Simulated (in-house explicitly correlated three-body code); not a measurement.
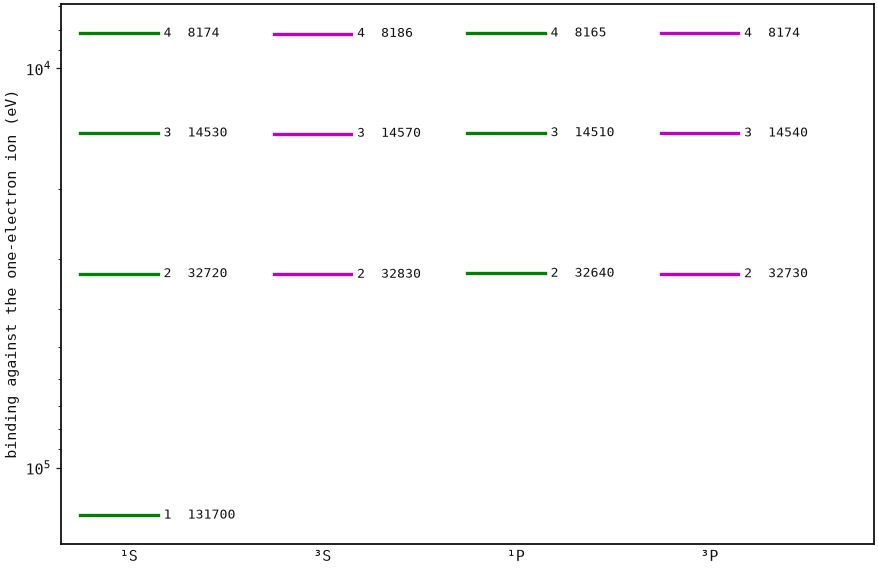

Two electrons around a point charge of unknown size. Computed variationally in 260 exponentially correlated functions with an in-house code, non-relativistic, converged to about 10⁻⁸ of the energy. The plot shows the bound S and P states that converged, by term and principal number n, on a logarithmic scale of binding.

Q: What is the nuclear charge?

A: Z = 99 (einsteinium). The outer electron of the excited states sees a charge of Z − 1, so they are bound by about 13.6 (Z − 1)²/n² eV. The ground state is bound by 131.7 keV. The n = 2 states drawn run, from the deepest, 2 ³S (32.83 keV), 2 ³P (32.73 keV), 2 ¹S (32.72 keV), 2 ¹P (32.64 keV). Exchange puts 2 ³S below 2 ¹S by 116.4 eV and 2 ³P below 2 ¹P by 89.7 eV. Quantum defects n − (Z − 1)/√(2 E(binding)): 2 ³S 0.005, 2 ³P 0.002, 2 ¹S 0.001, 2 ¹P −0.001.

Cost: the calculation behind this took 70 s of wall time on one thread of Arm Neoverse N1. The host was shared, so the time is rough.
